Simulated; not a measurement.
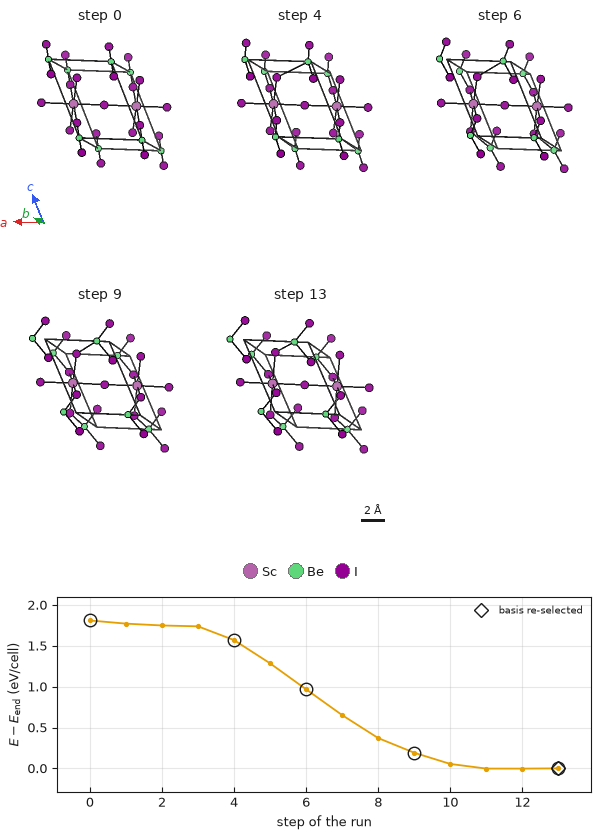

Frames of a relaxation of a crystal of ScBeI$_{5}$ (built on the AlCrF5-71 type type), marked on the history of the run. A ball-and-stick model of the cell of the calculation, reduced to other axes, seen from a free direction. Lengths and directions refer to the drawn axes.

Case: shaken.

These are results of DFT, PBEsol, plane waves, PAW, not measurements.

Input
```yaml
crystal:
  lattice:
    - [-2.8408231186, 4.6342520094, 5.3382171941]
    - [2.814153377, -4.6416872804, 5.3305373804]
    - [2.7589139903, 4.5922339204, -5.3448057108]
  atoms:
    - { symbol: Sc, position: [0.5023230094, 0.50429317, 0.0042751184] }
    - { symbol: Be, position: [-0.0055500914, -0.0051279804, -0.0026078918] }
    - { symbol: I, position: [0.7976121679, 0.4998251678, 0.3054478063] }
    - { symbol: I, position: [0.1982608914, 0.4931478688, 0.6949316549] }
    - { symbol: I, position: [0.2121048647, 0.2184493005, -0.0002089851] }
    - { symbol: I, position: [0.781252163, 0.7824120532, 0.0004388729] }
    - { symbol: I, position: [0.4981682025, -0.0110876088, 0.4890448858] }
kpoints:
  mp_grid: { grid: [4, 4, 4] }
hamiltonian:
  xc: pbesol
scf:
  occupations: { method: fermi_dirac, width: 0.05 }
relax:
  f_tol: 0.01
  cell: {}
  max_steps: 120
```

Launched with:
```bash
dft run input.yaml --threads 4 --pin off --max-ram 4608MiB --backend cpu --events-out ev --progress --plain --runs-dir out
```

**Describe the path.**

The largest move relative to the cell is that of Be2, 1.23 Å along +a. Largest moves by element: Be 1.23 Å, I 0.90 Å, Sc 0.19 Å. The drawn cell changes as follows: a 5.573 → 5.732 Å (+2.9 %), b 7.539 → 6.964 Å (−7.6 %), c 7.568 → 6.965 Å (−8.0 %), α 89.9° → 80.3°, β 68.8° → 65.7°, γ 69.2° → 65.7°; the volume changes by −15.8 %. Among the contacts that change: Be2–I4 3.396 → 2.412 Å, Be2–I3 3.276 → 2.412 Å, Sc1–I5 3.049 → 2.866 Å, Sc1–I7 2.714 → 2.866 Å. New near contacts form, among them: Be2–I3 (3.28 → 2.41 Å), Be2–I4 (3.40 → 2.41 Å). Among the angles between lasting bonds that change: I5–Be2–I6 179.2° → 108.6°, Sc1–I6–Be2 180.0° → 126.3°, Sc1–I5–Be2 178.7° → 126.3°. The space group (tolerance 0.01 Å) goes from P1 (No. 1) to I-4 (No. 82). The energy falls by 1.810 eV per cell of the calculation in 12 accepted moves (13 points after the start). Largest force component: 0.56 eV/Å at the start, 0.0013 eV/Å at the end. The pressure goes from −0.56 to 0.00 GPa. At 1 point the geometry stayed and the basis and grid were re-selected for the new cell (energy shift of 3.3 meV per cell of the calculation at most each time). The run took 3 min on 4 threads of Arm Neoverse V1 (shared host), peak memory 0.93 GiB. Energy changes below include the shifts from bases selected anew. From step 0 to 4: I6 moves most (0.29 Å), volume −1.0 %, energy −0.240 eV per cell of the calculation. From step 4 to 6: Be2 moves most (0.40 Å), volume −1.0 %, energy −0.602 eV per cell of the calculation. From step 6 to 9: Be2 moves most (0.45 Å), volume −7.6 %, energy −0.776 eV per cell of the calculation. From step 9 to 13: I4 moves most (0.32 Å), volume −7.0 %, energy −0.191 eV per cell of the calculation.
